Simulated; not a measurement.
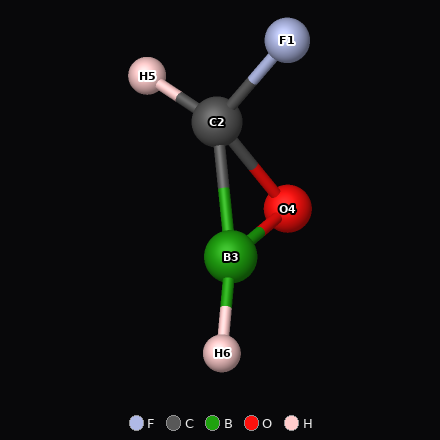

The system is CH₂BFO (SMILES FC1BO1) with the probe K+; the picture shows it without the atoms that are moved over the map. The probe is moved over a plane parallel to the molecule's main plane, 3.70 Å above it. Coordinates scanned: (1) x of the probe's K atom; (2) y of the probe's K atom. Nothing is relaxed (molecule and probe rigid). Grid: 19 × 17 points. Energies are in eV, from molecule and probe far apart, each relaxed in its own basis (no counterpoise correction). All numbers below come from RKS B3LYP-D4/def2-SVP.

Range: x of the probe's K atom from −3.06 to 3.06 Å; y of the probe's K atom from −2.72 to 2.72 Å.

Predict the map.

The lowest grid point is at x of the probe's K atom = 1.02 Å, y of the probe's K atom = −0.68 Å [nearest 1 F at 3.55 Å], −0.504 eV from molecule and probe far apart, each relaxed in its own basis (no counterpoise correction). It is the only kind of minimum in the scanned range. The highest grid point, x of the probe's K atom = −3.06 Å, y of the probe's K atom = 2.72 Å [nearest 1 H at 3.62 Å], lies 0.445 eV above the lowest. Fitted over the points near the minimum, the curvatures are about 0.046 and 0.12 eV/Å² along the soft and the stiff direction.

| y of the probe's K atom ↓, x of the probe's K atom → | −3.06 | −2.38 | −1.70 | −1.02 | −0.34 | 0.34 | 1.02 | 1.70 | 2.38 | 3.06 |
| --- | --- | --- | --- | --- | --- | --- | --- | --- | --- | --- |
| 2.72 | −0.059 | −0.083 | −0.102 | −0.118 | −0.135 | −0.154 | −0.171 | −0.179 | −0.173 | −0.155 |
| 2.04 | −0.092 | −0.120 | −0.141 | −0.164 | −0.194 | −0.228 | −0.255 | −0.264 | −0.250 | −0.218 |
| 1.36 | −0.125 | −0.157 | −0.177 | −0.206 | −0.255 | −0.306 | −0.342 | −0.353 | −0.331 | −0.284 |
| 0.68 | −0.157 | −0.198 | −0.225 | −0.258 | −0.319 | −0.380 | −0.421 | −0.428 | −0.398 | −0.338 |
| 0.00 | −0.186 | −0.242 | −0.288 | −0.330 | −0.389 | −0.446 | −0.478 | −0.476 | −0.436 | −0.367 |
| −0.68 | −0.206 | −0.275 | −0.338 | −0.393 | −0.446 | −0.488 | −0.504 | −0.487 | −0.438 | −0.366 |
| −1.36 | −0.212 | −0.287 | −0.358 | −0.417 | −0.462 | −0.487 | −0.487 | −0.458 | −0.405 | −0.336 |
| −2.04 | −0.204 | −0.274 | −0.341 | −0.394 | −0.428 | −0.440 | −0.428 | −0.396 | −0.347 | −0.288 |
| −2.72 | −0.182 | −0.240 | −0.295 | −0.337 | −0.360 | −0.363 | −0.348 | −0.319 | −0.279 | −0.235 |

The table holds every second grid line.

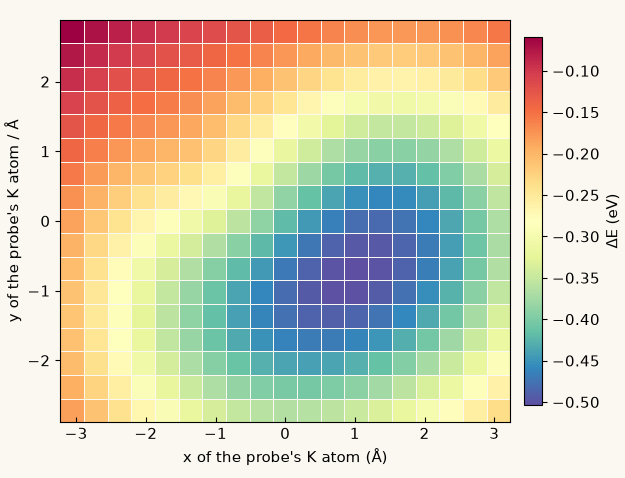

Drawn: one coloured cell a grid point.

Each point was launched as `dft run input.yaml --threads 1 --pin off --max-ram 2560MiB --backend cpu --events-out ev --progress --plain --runs-dir out`. The whole map (323 points run) took 37 min on 1 thread of Arm Neoverse N1, with other jobs on the host.
